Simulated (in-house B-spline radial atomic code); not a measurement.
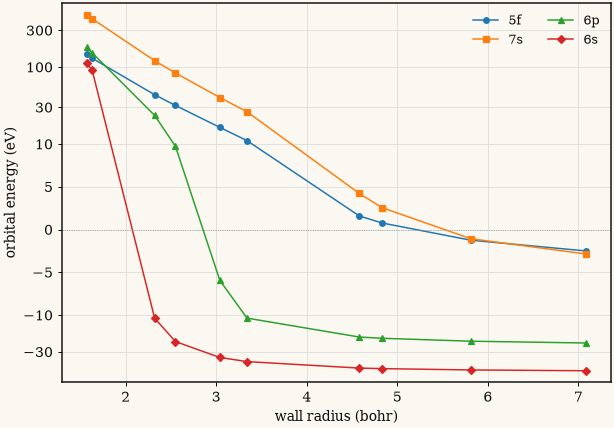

A free Bk atom; electrons: [Rn] 5f9 7s2. It is put inside a hard spherical wall of varying radius. Computed with an in-house B-spline radial code: scalar-relativistic (spin-free one-electron X2C) PBE, spherical fractional occupations, Fermi nucleus, hard spherical wall, basis-set limit. The runs are spin-unpolarised. The plot shows the outer orbital energies, on a scale that is linear within ±10 eV and logarithmic beyond.

Q: Describe the level shifts under confinement.

A: The levels rise as the wall closes in: 5f goes from −2.50 eV at 7.08 bohr to 145.6 eV at 1.57 bohr and passes zero between 5.81 and 4.83 bohr. On compression 5f drops below 7s between 7.08 and 5.81 bohr and 5f drops below 6p between 2.32 and 1.63 bohr; in each crossing pair the level of higher l rises less. The fastest to rise is 7s (by 483.8 eV), the slowest 5f (by 148.1 eV): the wall presses hardest on the most extended orbitals.

Timing: 10 timed runs behind this took 0.1 to 0.13 s of wall time each (median 0.12 s), on one thread (processor not recorded).
